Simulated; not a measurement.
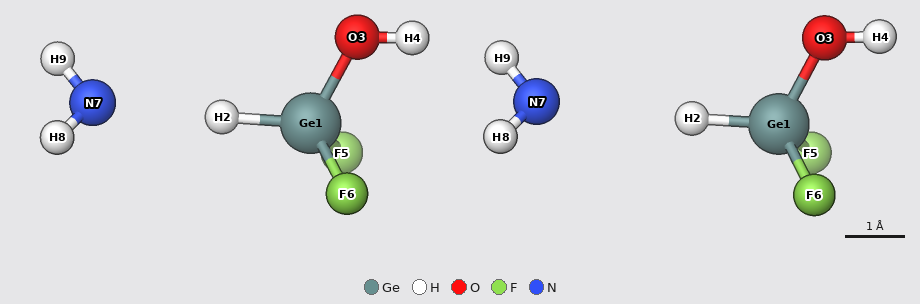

Two geometries of GeNH₄OF₂ (multiplicity 2), drawn at one scale. One is the start of a relaxation, the other its converged end. A ball-and-stick model, seen face on.

Theory: UHF/def2-SVP. Settings: collinear spin; force threshold 0.03 eV/Å; at most 50 steps.

> Which of the two is the end point?

The right one is the relaxed one. The run was meant to prepare an end point of a later path (reaction) calculation, from a guessed geometry; whether the relaxed structure still is that end point isn't judged here. The atom that moves furthest after the best rigid fit is H8 (0.29 Å). Largest moves by element: H 0.29 Å, N 0.28 Å, F 0.15 Å, Ge 0.14 Å, O 0.13 Å. Some distances before and after: Ge1–H2 1.532 → 1.501 Å. After 5 accepted moves (6 points after the start) the energy has fallen by 1.29 kcal/mol. Largest force component: 0.77 eV/Å at the start, 0.025 eV/Å at the end. The line search rejected the trial step at point 2 of the run, counted from 0. Cost: 9.8 s on 4 threads of Arm Neoverse V2 (shared host), peak memory 0.32 GiB.

Limits of the set-up: the start holds two separate molecules, 2.3 Å apart at their closest, whose relative position is a soft coordinate and is computed without a dispersion correction; Hartree-Fock leaves out electron correlation.
